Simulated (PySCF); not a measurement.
## Electronic structure of C₅H₁₀NOSi (doublet) in real space

Input file:

```
{"job": {"kind": "epr", "basis": "pcH-1"}, "charge": 0, "multiplicity": 2}
C      1.620264     0.652152    -0.640148
C      0.674873     0.276921     0.502354
C      0.723264    -1.238661     0.762883
C     -0.354630    -1.890589    -0.014797
Si    -1.662658    -0.694923    -0.537971
N     -0.685539     0.604932     0.143967
C     -1.191393     1.834161     0.220652
O     -2.304342     2.110573    -0.166269
H      1.512212     1.705762    -0.887884
H      2.653641     0.464302    -0.358196
H      1.375584     0.062264    -1.520686
H      0.958065     0.839636     1.401310
H      1.708838    -1.644238     0.515389
H      0.570239    -1.433549     1.833024
H     -0.328606    -2.959374    -0.133741
H     -1.821407    -0.501812    -1.980171
H     -2.937813    -0.768815     0.170468
H     -0.519353     2.587574     0.678159
```

Launched as:

```sh
OMP_NUM_THREADS=1 python probes_run.py task.json out
```

Geometry: GFN2-xTB.

Computed with UKS B3LYP, pcH-1 on C H N O Si, non-relativistic, mean-field spin-orbit, GIAO in PySCF 2.14.0, density-fitted response routines.

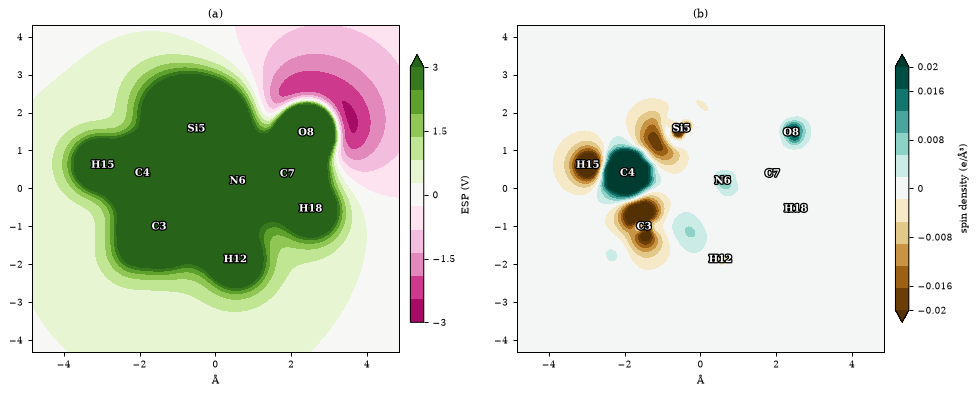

Figure 1. (a) electrostatic potential; (b) spin density on the plane of atoms C3, C4 and Si5.

Q: Interpret the plot.

A:
- The plane passes through C, Si, N, O and H nuclei.
- The unpaired spin (1 electron) lies mostly on C4 (about 0.7) and Si5 (about 0.1), in electrons by Hirshfeld's partition.
- In this plane, outside the dense part of the molecule, the potential is most negative (−2.6 V) near O8.

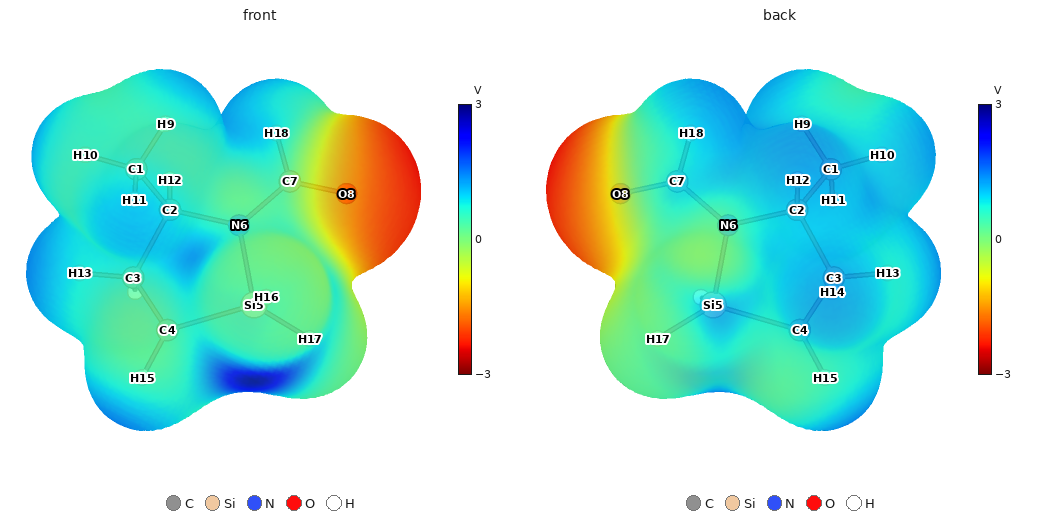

Figure 2. The molecular electrostatic potential painted on the density surface at 0.004 e/bohr³, seen from the front and from behind; red is negative and blue positive.

Q: Describe the electrostatic potential map.

A: The most negative region (about −2.3 V) lies over O8, the most positive (about +2.6 V) over Si5. O8 is a likely acceptor of a hydrogen bond.

The PySCF run behind this (18 atoms in its input) took 1.7 min on one thread of Arm Neoverse V2, with a peak memory of 0.97 GiB. The host was shared, so the time is rough.
